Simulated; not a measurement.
# Cu/BeO/Cu, plane by plane

A film of BeO between Cu on both sides, with empty space beyond the electrodes. The atoms were relaxed with PBE.

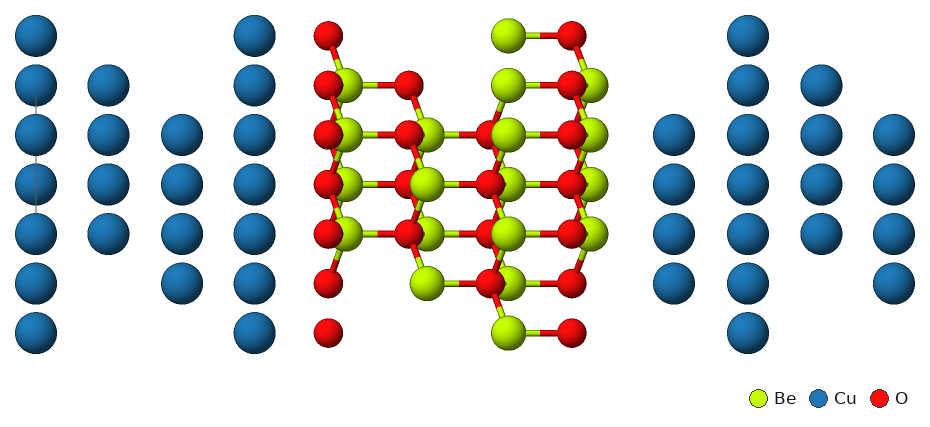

BeO has the zinc-blende structure here. Left to right the picture shows four planes of Cu, eight planes that each hold Be or O, and four planes of Cu. From its first to its last plane the BeO film measures 7.15 Å. Next to it the electrodes' nearest planes stand 2.01 Å away on the left and 2.27 Å on the right. To share one net in the plane, the materials are stretched (+) or compressed (−) along the interface: Cu by +5.2 %.

```
plane  atoms  distance to the next (Å)
    1   1 Cu                      1.97
    2   1 Cu                      2.01
    3   1 Cu                      1.98
    4   1 Cu                      2.01
    5    1 O                      0.47
    6   1 Be                      1.73
    7    1 O                      0.50
    8   1 Be                      1.72
    9    1 O                      0.50
   10   1 Be                      1.72
   11    1 O                      0.52
   12   1 Be                      2.27
   13   1 Cu                      2.02
   14   1 Cu                      2.00
   15   1 Cu                      1.98
   16   1 Cu
```

Measured cost: 96 s on 4 threads of Arm Neoverse V1, shared host (relaxation of atoms, PBE, BeCu2O, 16 atoms, k-mesh 12×12×1, cutoff 420 eV).
